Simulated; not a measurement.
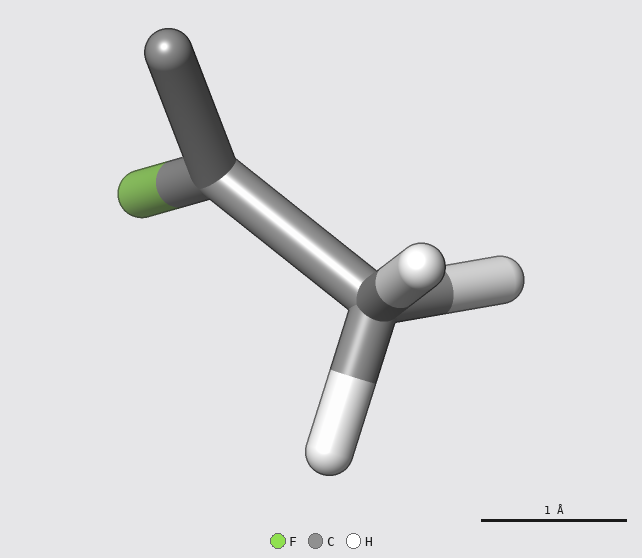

A stick model of a molecule. Every bond is drawn as one stick, whatever its order.

Which formula does it have?

Answer. C3H3F, 7 atoms: 3 carbon, 3 hydrogen and 1 fluorine.

How many bonds of each kind are drawn?

Answer. 3 C–H, 2 C–C, 1 C–F. Sticks follow a distance rule.

How many sets of symmetry-equivalent atoms are there?

Answer. 6: 1 F, 1 C, 1 C, 1 C, 2 H, 1 H.

Which point group does it belong to?

Answer. Cs.

More results for the same structure follow; atom numbers are the same in all pictures, views and colours differ. The computed structure is the end point of a PBE0-D4/def2-TZVP optimisation. No frequency run is at hand to confirm it as a minimum.

Dipole moment

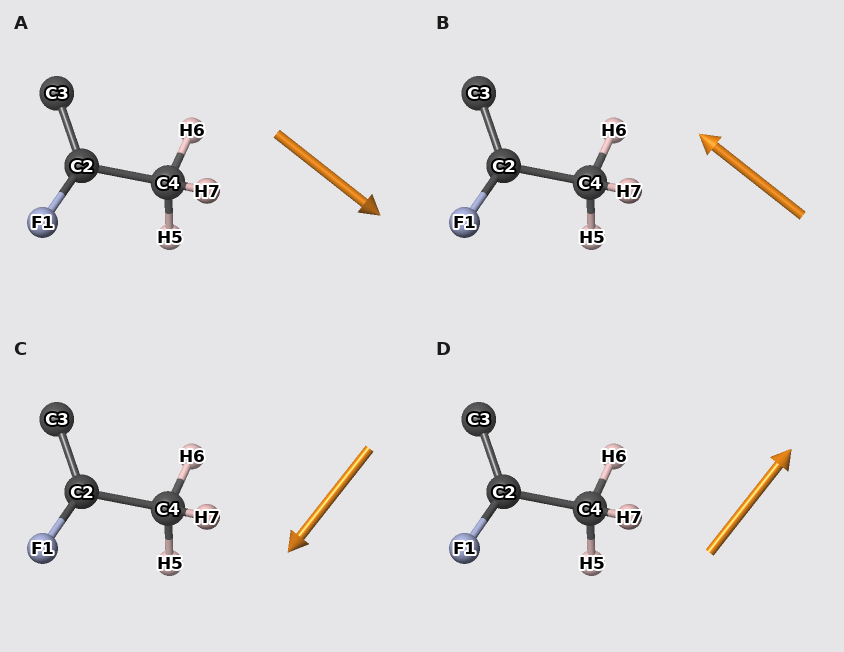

The same molecule four times, each with an arrow. No frequency run is at hand to confirm it as a minimum. Properties computed with RKS PBE0-D4/def2-TZVP.

Which arrow points along the dipole moment, from the negative to the positive end?

Answer. A. The dipole moment is 2.58 D; it points from the side of C3 to the side of H5, H7 (the outermost atoms at the two ends).

Electronic properties

No frequency run is at hand to confirm it as a minimum. Method: RKS PBE0-D4/def2-TZVPP.

Predict the main results.

- HOMO energy (Kohn–Sham orbital): −7.83 eV
- LUMO energy (Kohn–Sham orbital): −3.17 eV
- HOMO–LUMO gap: 4.66 eV
- dispersion correction: −7.9 kJ/mol

Charges

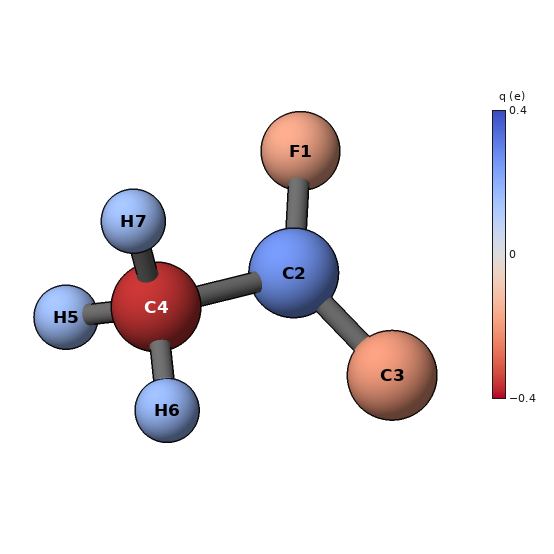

Atoms are coloured by their Mulliken charges. No frequency run is at hand to confirm it as a minimum. Properties computed with RKS PBE0-D4/def2-TZVP.

Which atom carries the highest charge (most positive or least negative)?

Answer. C2 (0.25 e).

And the lowest?

Answer. C4 (−0.36 e).

List the Mulliken charges.

| atom | value (e) |
| --- | --- |
| F1 | −0.17 |
| C2 | 0.25 |
| C3 | −0.19 |
| C4 | −0.36 |
| H5 | 0.15 |
| H6 | 0.16 |
| H7 | 0.15 |

Mulliken values depend strongly on the basis set and can even reverse the polarity of a bond.

Wall time of the runs with 7 atoms in the input: PBE0-D4/def2-TZVPP, 2.6 s; PBE0-D4/def2-TZVP, 26 s. They ran on 2 threads of Intel Xeon Platinum 8259CL. Launch command: `dft run in.yaml --threads 2 --pin off --events-out ev --progress --plain --max-ram 4352MiB`. This isn't a like-for-like benchmark. The hosts were shared with other jobs. The program was a development build.
